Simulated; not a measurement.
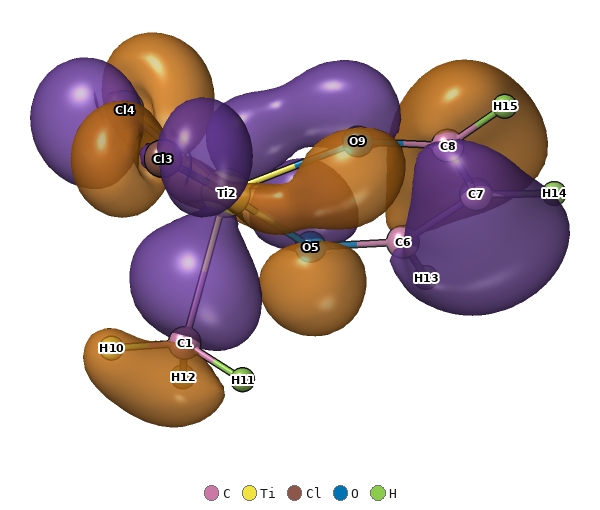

*C4H6Cl2O2Ti (SMILES [CH3][Ti-]1([Cl])([Cl])[O]C=CC=[O+]1). The HOMO−1 at ±0.08 Å⁻³ᐟ² (orange and purple are the two phases), seen at an oblique angle.*

Geometry: PBE0-D4/def2-TZVP.

Method: RKS PBE0-D4/def2-TZVPP.

```xyz
15

C     1.9555   -0.8118   -0.9730
Ti   -0.0492   -1.1647   -0.6446
Cl    0.3446   -3.2556    0.0092
Cl   -1.1382   -1.4229   -2.5369
O    -0.1353    0.8686   -0.7769
C    -0.5872    1.7681   -0.0260
C    -1.1733    1.5414    1.2186
C    -1.3228    0.2485    1.6750
O    -0.9419   -0.7948    1.0557
H     2.4088   -1.7073   -1.3982
H     2.3967   -0.6051    0.0085
H     2.0772    0.0497   -1.6294
H    -0.5113    2.7960   -0.3987
H    -1.5350    2.3705    1.8088
H    -1.8107    0.0687    2.6374
```

### Where does this orbital lie, and at what energy?

Its weight (Hirshfeld) is mainly on C7 (about 25 %), O5 (about 10 %), Ti2 (about 10 %), Cl4 (about 10 %), C8 (about 10 %) and O9 (about 10 %). Its energy is −8.08 eV.

The PBE0-D4/def2-TZVPP single point behind this (15 atoms in its input) needed 8 s (wall time) on one NVIDIA H100 GPU, with 5 threads of AMD EPYC 7R13. The host and GPU were shared with other jobs. The program was a development build.
